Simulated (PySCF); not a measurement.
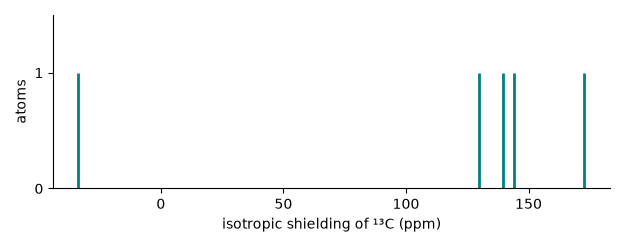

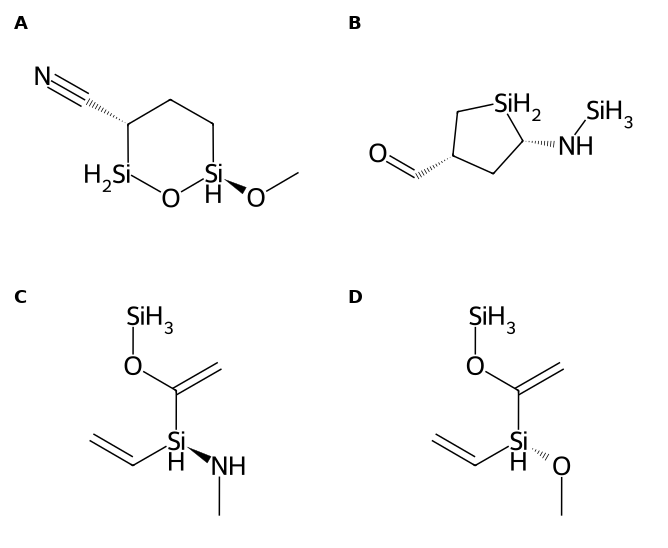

The sticks are computed shieldings of one of the molecules, for one fixed geometry (GFN2-xTB) with near-equal lines merged to their mean. Low shielding means a high chemical shift. Method: GIAO PBE0/pcSseg-1 NMR shielding, non-relativistic, gas phase (PySCF 2.14.0).

Match the spectrum to a structure.

Answer. B, `O=C[C@@H]1C[SiH2][C@H](N[SiH3])C1`. Its 5 C atoms give lines at −33.6, 129.8, 139.7, 144.0, 172.8 ppm.

The geometry is semi-empirical. Around Si such bond lengths and angles can be off by a tenth of an ångström or more and by several degrees, and values that hang on the shape move with them.

Timing: 4 timed runs behind this (PBE0/pcSseg-1 NMR shielding; inputs of 21 to 22 atoms) needed 53 s to 1.7 min of wall time each, on one thread of Arm Neoverse N1 or Arm Neoverse V1. The hosts were shared with other jobs, which can slow a run.
